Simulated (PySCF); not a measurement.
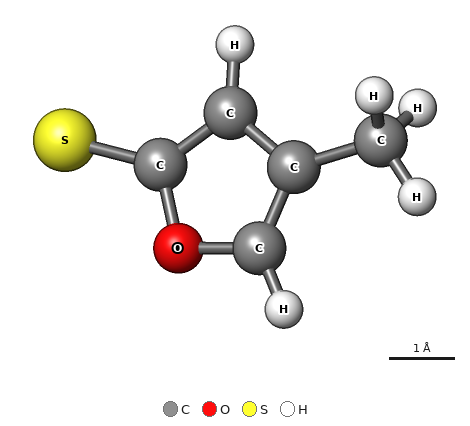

Figure 1. The structure as given in the input (ball-and-stick view, seen at a tilt). Bond lengths as drawn: C–C 1.36 to 1.49 Å, C–H 1.07 to 1.09 Å, C–O 1.36 to 1.37 Å and C–S 1.69 Å.

# Run report: C5H5OS (charge −1), NMR shielding calculation

C5H5OS, charge −1, SMILES Cc1coc([S-])c1, computed with GIAO PBE/pcSseg-1 NMR shielding, non-relativistic, gas phase (PySCF 2.14.0).

The geometry comes from this level: GFN2-xTB. It belongs to a series of runs on one base structure; here: PBE/pcSseg-1; grid level 4; conv 1e-06. Figures and captions count atoms from 1; the log counts them from 0 in places.

Log
```
final grid: 278536 points
cycle   1  E = -666.3091834473  dE =  1.027e+00  |g| = 6.942e-01  |ddm| = 3.553e+00
cycle   2  E = -666.1924815935  dE =  1.167e-01  |g| = 1.026e+00  |ddm| = 2.614e+00
cycle   3  E = -666.4357988534  dE = -2.433e-01  |g| = 2.124e-01  |ddm| = 1.687e+00
cycle   4  E = -666.4449424560  dE = -9.144e-03  |g| = 6.313e-02  |ddm| = 2.408e-01
cycle   5  E = -666.4454836875  dE = -5.412e-04  |g| = 3.103e-02  |ddm| = 8.272e-02
cycle   6  E = -666.4457225032  dE = -2.388e-04  |g| = 8.960e-03  |ddm| = 4.574e-02
cycle   7  E = -666.4457354976  dE = -1.299e-05  |g| = 5.446e-03  |ddm| = 1.346e-02
cycle   8  E = -666.4457428871  dE = -7.390e-06  |g| = 6.832e-04  |ddm| = 6.568e-03
cycle   9  E = -666.4457429787  dE = -9.160e-08  |g| = 2.681e-04  |ddm| = 8.609e-04
converged SCF energy = -666.4457429787

GIAO shielding tensors (ppm)
atom      isotropic    diamagn.    paramagn.     s11        s22        s33       span
  0 C      168.565     246.417     -77.851    157.453    161.523    186.721     29.268
  1 C       61.203     258.754    -197.551    -22.304     57.151    148.760    171.064
  2 C       58.478     251.339    -192.861      3.304     84.072     88.057     84.753
  3 O       17.899     399.681    -381.782   -129.357    -12.870    195.925    325.282
  4 C        1.595     253.871    -252.276    -80.129     25.230     59.685    139.814
  5 S      545.238    1057.164    -511.926    352.229    613.935    669.550    317.321
  6 C       77.115     247.610    -170.495      3.007    105.974    122.364    119.357
  7 H       30.204      29.783       0.421     26.159     29.162     35.290      9.130
  8 H       29.636      29.262       0.375     25.336     27.874     35.700     10.364
  9 H       29.687      29.348       0.340     25.297     28.197     35.568     10.271
 10 H       25.203      33.296      -8.093     23.453     25.042     27.113      3.660
 11 H       26.346      34.081      -7.735     24.046     25.240     29.752      5.706
```

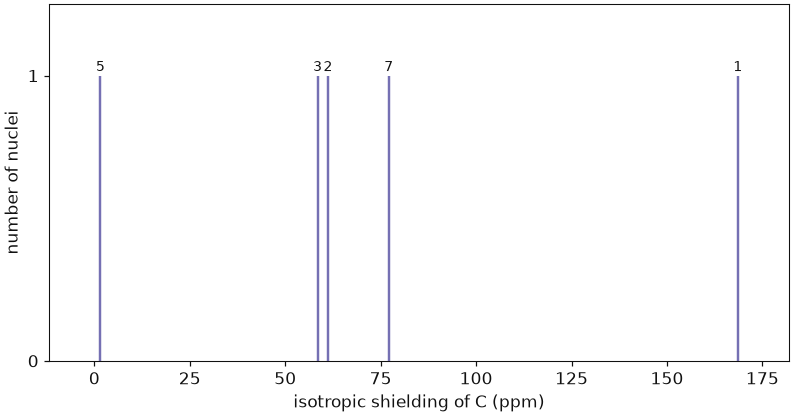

Figure 2. Isotropic shieldings of the carbon nuclei in this fixed geometry, labelled by atom number; shielding grows to the right, so chemical shift grows to the left. The least shielded is C5 (1.6 ppm), the most shielded C1 (168.6 ppm).

This output came from the following input.

The input
```
{"job": {"kind": "nmr", "xc": "PBE", "basis": "pcSseg-1", "pop": false, "scf": {"conv": 1e-06}, "grid": 4}, "charge": -1, "multiplicity": 1}
C     -1.765971    -0.344109     0.040398
C     -0.322937     0.039396    -0.027441
C      0.188018     1.252009    -0.377945
O      1.549420     1.236938    -0.324045
C      1.922540    -0.019281     0.072432
S      3.553861    -0.406074     0.249151
C      0.788364    -0.785383     0.264466
H     -2.394938     0.477307    -0.302232
H     -2.050735    -0.595744     1.063967
H     -1.961441    -1.217712    -0.583605
H     -0.276667     2.173707    -0.676525
H      0.771683    -1.811740     0.575353
```

The first line tells a small driver script what to run in PySCF; the rest is the geometry in Å.

Command:
```bash
OMP_NUM_THREADS=1 python <driver script> task.json out
```

Summary

- outcome: converged
- total energy: −666.445743 hartree
- HOMO: 1.06 eV
- LUMO: 4.19 eV
- isotropic shielding, C: 1.6 to 168.6 ppm
- isotropic shielding, O: 17.9 ppm
- isotropic shielding, S: 545.2 ppm
- isotropic shielding, H: 25.2 to 30.2 ppm
- hardware: 1 CPU thread, shared host
- wall time: 27 s
- peak memory: 0.7 GiB

Remarks

Settings chosen away from the usual ones: PBE/pcSseg-1; grid level 4; conv 1e-06. The highest filled orbital lies above zero: either the extra electron isn't bound at this level, or the self-interaction error of the functional lifts the level.

Hardware used: one thread of Arm Neoverse V2. The machine was shared with other jobs.
